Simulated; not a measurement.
# Single-point calculation, with input and output: BF

System: BF.
Method: B3LYP/6-311+G**, RKS, dispersion D3(BJ)-ATM.

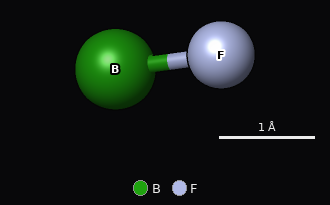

Figure 1. The input geometry (ball-and-stick view, seen at a tilt).

## Input
```yaml
crystal:
  periodic: [false, false, false]
  atoms:
    - {symbol: B, position_ang: [2.811970, 2.078710, -4.230600]}
    - {symbol: F, position_ang: [2.739170, 0.931440, -3.754160]}
basis:
  gaussian:
    orbitals: 6-311+G_st__st_.json
    ghost_atoms: [{symbol: Si, position_ang: [-0.000240, 0.000230, 0.001470]}, {symbol: H, position_ang: [-0.019890, -0.007790, 1.639910]}, {symbol: H, position_ang: [0.021790, 0.007860, -1.642440]}, {symbol: H, position_ang: [1.490630, 0.011850, 0.019200]}, {symbol: H, position_ang: [-0.757550, 1.285100, -0.002620]}, {symbol: H, position_ang: [-0.734730, -1.297250, -0.015520]}]
hamiltonian:
  xc: {name: B3LYP}
  dispersion: d3bjatm
```

Run on 1 thread of Intel Xeon @ 2.70GHz, 189 GiB of memory available, shared host.

Run as:
```bash
dft run run.yaml --threads 1 --pin off --max-ram 2610MiB --events-out events.jsonl --progress --plain --runs-dir runs
```

## Output
```
Functional definition: B3LYP
  name "B3LYP"
  parameter a0 = 0.2
  parameter ax = 0.72
  parameter ac = 0.81
  exchange = (1 - a0 - ax)*slater_x + ax*b88_x + a0*exact_x
  correlation = (1 - ac)*vwn_rpa_c + ac*lyp_c
770 factors; their error is unknown
mean field evaluation 1: about -3392.2501 eV, gradient 2.8e1 eV
mean field evaluation 2: about -3390.4430 eV, gradient 4.6e1 eV
mean field evaluation 4: about -3393.2831 eV, gradient 2.7e-1 eV
mean field evaluation 8: about -3393.2835 eV, gradient 6.0e-2 eV
mean field -3393.28355216 eV, -124.7008704917 hartree, gradient 1.9e-5 eV, S^2 0.000000; 0 other end points of the search recorded, 0 dependent functions left out
reference -3393.28376472 eV, -124.7008783030 hartree; 7, 7 occupied and 98, 98 virtual orbitals, 770 factors
Total energy: -3393.30001850 eV, -124.7014756187 hartree
```

## Summary

```json
{"quantity": "outcome", "value": "converged"}
{"quantity": "total energy", "value": "−124.701476 hartree"}
{"quantity": "SCF energy", "value": "−124.700878 hartree"}
{"quantity": "dispersion energy", "value": "−0.000597 hartree"}
{"quantity": "basis functions", "value": "105"}
{"quantity": "SCF solution under orbital rotations", "value": "stable"}
{"quantity": "wall time", "value": "3.3 s"}
{"quantity": "peak memory", "value": "0.15 GiB"}
```
